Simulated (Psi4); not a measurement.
# QCISD(T)/6-31G (sfX2C) run of H3O2P (SMILES O=[PH2]O)

Aim: the energy difference between two shapes of H3O2P at QCISD(T)/6-31G (sfX2C), from 2 runs. 

The results are computed with Psi4 1.11.

## 1. The system as given

The species is H3O2P (6 atoms), typed as a singlet with charge 0. As SMILES, `O=[PH2]O`. The shape comes from GFN2-xTB, which is rough for such elements, and wasn't checked as a minimum.

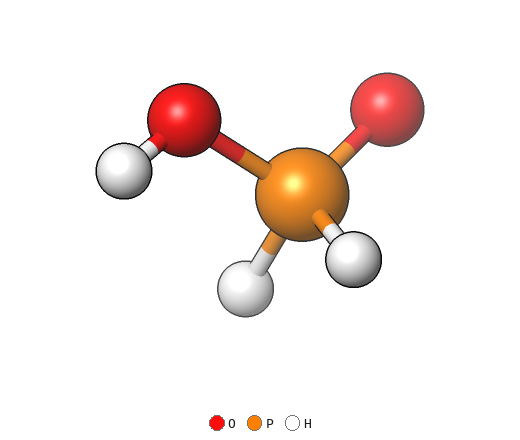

The structure, seen from a chosen angle (oxygen red, phosphorus orange, hydrogen white).

## 2. A single-point energy at QCISD(T)/6-31G (sfX2C)

Input file calc.py:

```python
import psi4

psi4.set_memory('1600 MB')
psi4.set_num_threads(1)
psi4.set_output_file('output.dat', False)

geom = psi4.geometry("""
0 1
O     -0.288120    -1.516860    -0.908560
P     -0.161880    -0.180090    -0.371450
O      0.535460    -0.185060     1.066930
H     -1.351280     0.506310    -0.156640
H      0.616170     0.703450    -1.110510
H      0.649650     0.672250     1.480220
units angstrom
symmetry c1
""")

psi4.set_options({
    'basis': '6-31G',
    'scf_type': 'pk',
    'freeze_core': True,
    'relativistic': 'x2c',
})

energy_value, wavefunction = psi4.energy('qcisd(t)', return_wfn=True)
print(f'qcisd(t) energy: {energy_value:.10f} Eh')
```

Launch:

```bash
$ python calc.py
```

output.dat (excerpt; [...] marks lines left out):

```text
[...]
  Running in c1 symmetry.
[...]
  Nuclear repulsion =  125.548169813697115
[...]
  Multiplicity = 1
[...]
  Nalpha       = 17
  Nbeta        = 17
[...]
    Number of basis functions: 37
[...]
    WARNING: The X2C and Dirac Hamiltonians have substatially different eigenvalues!
             This is probably caused by the recontraction of the basis set.
[...]
   @RHF iter   1:  -492.60974414015482    9.96164e-03   1.68807e-02 ADIIS/DIIS
[...]
   @RHF iter  12:  -492.80202049458194   -6.25278e-13   3.16807e-09 DIIS
[...]
    Orbital Energies [Eh]
    ---------------------
    Doubly Occupied:
       1A    -80.366910     2A    -20.633493     3A    -20.537381
       4A     -7.718392     5A     -5.583833     6A     -5.579813
       7A     -5.578666     8A     -1.447036     9A     -1.341553
      10A     -0.901324    11A     -0.763013    12A     -0.691882
      13A     -0.596646    14A     -0.542616    15A     -0.542546
      16A     -0.457702    17A     -0.438613
[...]
  @RHF Final Energy:  -492.80202049458194
   => Energetics <=
    Nuclear Repulsion Energy =            125.5481698136971147
    One-Electron Energy =                -929.2575405926908161
    Two-Electron Energy =                 310.9073502844117911
    Total Energy =                       -492.8020204945819387
[...]
 Multipole Moments:
 ------------------------------------------------------------------------------------
     Multipole            Electronic (a.u.)      Nuclear  (a.u.)        Total (a.u.)
 ------------------------------------------------------------------------------------
 L = 1.  Multiply by 2.5417464519 to convert [e a0] to [Debye]
 Dipole X            :         -0.1664866            0.1029865           -0.0635001
 Dipole Y            :         -0.2363596            2.8125741            2.5762145
 Dipole Z            :         -0.3927301            0.7946816            0.4019515
 Magnitude           :                                                    2.6081562
[...]
      * MP2 total energy:                   -493.120849540119
[...]
      * MP3 total energy:                   -493.113612530228
[...]
      * QCISD total energy:                 -493.132148148000
[...]
```

The script printed:

```text
qcisd(t) energy: -493.1377761685 Eh
```

Run time: 11 s. Hardware: 1 thread of Intel Xeon Platinum 8488C (Sapphire Rapids), shared host; peak memory 0.19 GiB.

## 3. The distorted shape at the same level

Input file job.py:

```python
import psi4

psi4.set_memory('1600 MB')
psi4.set_num_threads(1)
psi4.set_output_file('h3o2p.out', False)

geom = psi4.geometry("""
O     -0.279259    -1.492938    -0.906249
P     -0.166985    -0.201114    -0.351214
O      0.504889    -0.184385     1.065643
H     -1.325327     0.544633    -0.143713
H      0.612386     0.708756    -1.161228
H      0.650168     0.683191     1.450201
symmetry c1
""")

psi4.set_options({
    'basis': '6-31G',
    'scf_type': 'pk',
    'freeze_core': True,
    'relativistic': 'x2c',
})

e_tot = psi4.energy('qcisd(t)')
print(f'qcisd(t) energy: {e_tot:.10f} Eh')
```

Launch:

```bash
$ python job.py
```

h3o2p.out (excerpt; [...] marks lines left out):

```text
[...]
  Running in c1 symmetry.
[...]
  Nuclear repulsion =  127.397410614523125
[...]
  Multiplicity = 1
[...]
  Nalpha       = 17
  Nbeta        = 17
[...]
    Number of basis functions: 37
[...]
    WARNING: The X2C and Dirac Hamiltonians have substatially different eigenvalues!
             This is probably caused by the recontraction of the basis set.
[...]
   @RHF iter   1:  -492.59658120382676    1.23664e-01   1.67624e-02 DIIS/ADIIS
[...]
   @RHF iter  12:  -492.78349312856363   -1.08002e-12   2.49973e-09 DIIS
[...]
    Orbital Energies [Eh]
    ---------------------
    Doubly Occupied:
       1A    -80.370338     2A    -20.638232     3A    -20.538447
       4A     -7.723240     5A     -5.589620     6A     -5.584429
       7A     -5.582755     8A     -1.464225     9A     -1.363047
      10A     -0.895968    11A     -0.772288    12A     -0.692289
      13A     -0.605766    14A     -0.550371    15A     -0.546952
      16A     -0.467864    17A     -0.438281
[...]
  @RHF Final Energy:  -492.78349312856363
   => Energetics <=
    Nuclear Repulsion Energy =            127.3974106145231247
    One-Electron Energy =                -932.7135849600599613
    Two-Electron Energy =                 312.5326812169732307
    Total Energy =                       -492.7834931285636344
[...]
 Multipole Moments:
 ------------------------------------------------------------------------------------
     Multipole            Electronic (a.u.)      Nuclear  (a.u.)        Total (a.u.)
 ------------------------------------------------------------------------------------
 L = 1.  Multiply by 2.5417464519 to convert [e a0] to [Debye]
 Dipole X            :         -0.1864709            0.1427548           -0.0437161
 Dipole Y            :         -0.4496639            2.8890380            2.4393742
 Dipole Z            :         -0.2080873            0.6959300            0.4878427
 Magnitude           :                                                    2.4880611
[...]
      * MP2 total energy:                   -493.100634334278
[...]
      * MP3 total energy:                   -493.093954365838
[...]
      * QCISD total energy:                 -493.111824177536
[...]
```

On the terminal:

```text
qcisd(t) energy: -493.1174135207 Eh
```

It took 11 s on 1 thread of Intel Xeon Platinum 8488C (Sapphire Rapids), shared host; peak memory 0.19 GiB.

## 4. Results

At QCISD(T)/6-31G (sfX2C), 7 core orbitals frozen:

| quantity | value |
| --- | --- |
| first shape: total energy | -493.13778 Eh |
| first shape: HOMO energy (Hartree–Fock orbitals) | -11.94 eV |
| first shape: LUMO energy (Hartree–Fock orbitals) | 3.95 eV |
| first shape: HOMO–LUMO gap (Hartree–Fock orbitals) | 15.89 eV |
| first shape: correlation energy (7 core orbitals frozen) | -335.8 mEh |
| first shape: T1 diagnostic | 0.018 |
| distorted shape: total energy | -493.11741 Eh |
| distorted shape: HOMO energy (Hartree–Fock orbitals) | -11.93 eV |
| distorted shape: LUMO energy (Hartree–Fock orbitals) | 4.09 eV |
| distorted shape: HOMO–LUMO gap (Hartree–Fock orbitals) | 16.01 eV |
| distorted shape: correlation energy (7 core orbitals frozen) | -333.9 mEh |
| distorted shape: T1 diagnostic | 0.017 |
| energy change with the atoms displaced | 0.554 eV |

In words: With the atoms displaced the energy rises by 0.55 eV (53.5 kJ/mol). The first shape isn't relaxed at this level, so the change isn't measured from a minimum.
